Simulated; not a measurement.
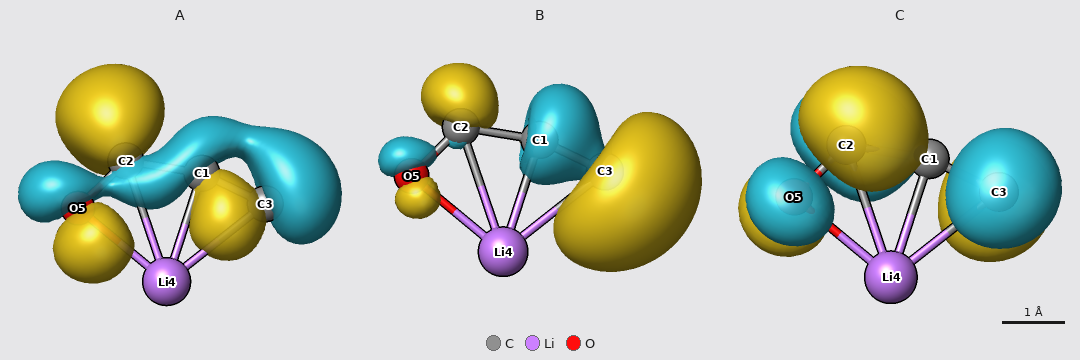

C3LiO (doublet). Three frontier orbitals at ±0.1 Å⁻³ᐟ² (yellow and cyan are the two phases), in no order.

Geometry: PBE0-D3(BJ)/pcseg-1.

The calculation used isolated molecule in a Gaussian basis; Kohn-Sham density functional theory, functional PBE0.

Input file:

```
crystal:
  periodic: [false, false, false]
  atoms:
    - symbol: C
      position_ang: [0.238673, 0.392293, -0.056606]
    - symbol: C
      position_ang: [-1.045762, -0.113351, -0.173153]
    - symbol: C
      position_ang: [1.487402, 0.542874, -0.124904]
    - symbol: Li
      position_ang: [0.661378, -1.370603, -1.047089]
    - symbol: O
      position_ang: [-1.358741, -1.169804, -0.699178]
basis:
  gaussian: {orbitals: def2-TZVPD}
total_charge: 0
magnetization: {spin_polarized: true, initial_magnetization: 1}
hamiltonian: {xc: pbe0}
output: {forces: true, orbitals: {seedname: orbitals}}
```

Run with:

```sh
dft run input.yaml --threads 1 --pin off --max-ram 2610MiB --events-out events.jsonl --progress --plain --runs-dir runs
```

> Order the three orbitals by energy and name them. All are α orbitals.

B is the HOMO−1 (α) (−8.10 eV). Its weight (Hirshfeld) is mainly on C3 (about 75 %) and C1 (about 10 %); it is symmetric in the molecular plane (an in-plane orbital: σ, lone-pair or in-plane π type). A is the HOMO (α) (−6.38 eV). Its weight (Hirshfeld) is mainly on C2 (about 40 %), C3 (about 20 %), O5 (about 20 %) and C1 (about 15 %); it is symmetric in the molecular plane (an in-plane orbital: σ, lone-pair or in-plane π type). C is the LUMO (α) (−2.12 eV). It lies mainly on C2 (about 35 %), C3 (about 30 %), O5 (about 20 %) and C1 (about 10 %); it changes sign across the molecular plane (π type); π-bonding across C1–C2; π-antibonding (a node) across C1–C3 and C2–O5.

> What is the gap between the highest occupied and lowest empty α orbitals?

4.26 eV between the orbital energies.

The run behind this (5 atoms in its input) took 11 s on one thread of Arm Neoverse V1. The host was shared, and the program was a development build.
